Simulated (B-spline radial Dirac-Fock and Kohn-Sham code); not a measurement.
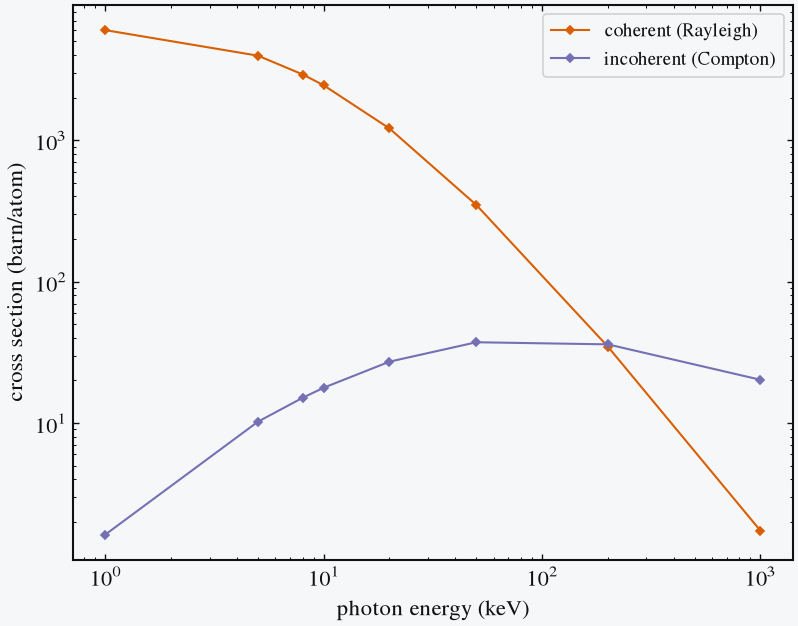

Coherent and incoherent photon scattering cross sections against photon energy, computed at the marked points and joined by straight lines. System: atomic Bk ([Rn] 5f9 6d2), which is not the ground configuration. The calculation used Thomson × f² and Klein–Nishina × S on Dirac–Fock densities, without anomalous dispersion (a radial B-spline solver).

Question: What are the two cross sections at 50.00 keV?

Answer: Coherent 348 b, incoherent 37.3 b.
